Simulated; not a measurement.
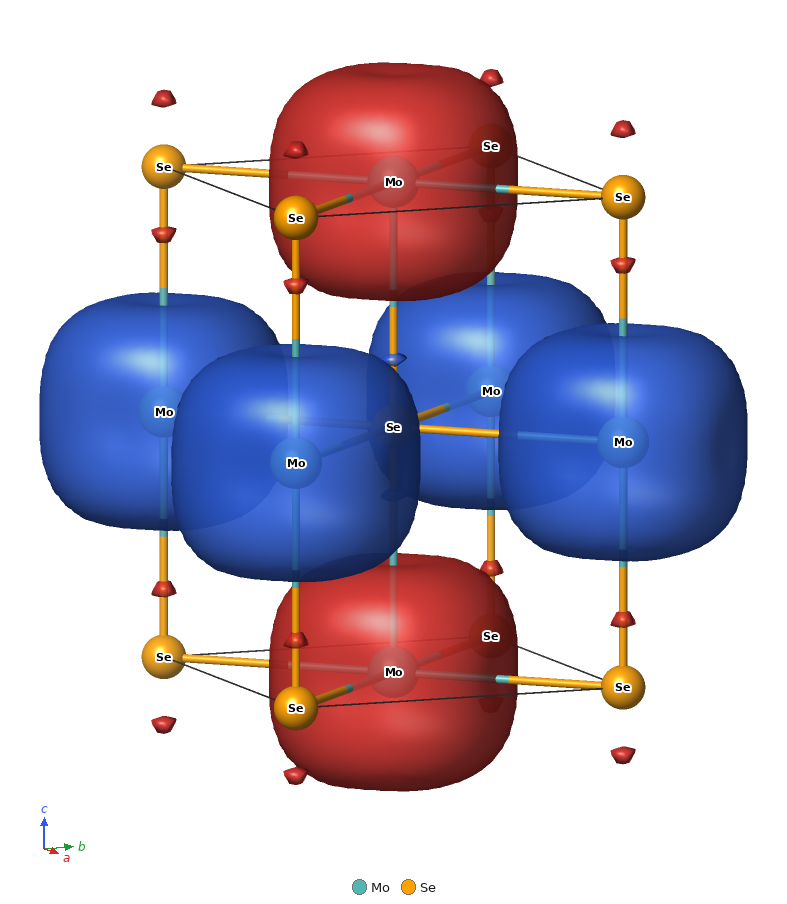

*MoSe. Isosurfaces of the spin density (up minus down) at +0.05 (blue) and −0.05 e/Å³ (red), seen slightly off an axis. Sticks mark near contacts.*

Space group I4/mmm (the run itself found P4/mmm); started from the rocksalt prototype, which need not be the ambient phase; spin-polarised.

These are results of DFT PBE, scalar-relativistic, plane waves, PAW, not measurements.

In a PAW calculation such maps are meaningful between the atoms, not at the nuclei.

Question: Which atoms carry the moments, and with what signs?

Answer: The largest spin moments sit on Mo: +2.0 μB and −2.0 μB in one cell of 4 atoms: antiferromagnetic in this solution, which needn't be the ground state, with some nearest magnetic neighbours parallel and some opposed. The cell of the calculation (4 atoms) carries 0.0 μB of net spin moment.

The run behind this (4 atoms in its input, 2 SCF iterations) took 94 s (wall time) on 2 threads of Arm Neoverse V1, with a peak memory of 1.3 GiB. The host was shared with other jobs. The program was a development build.
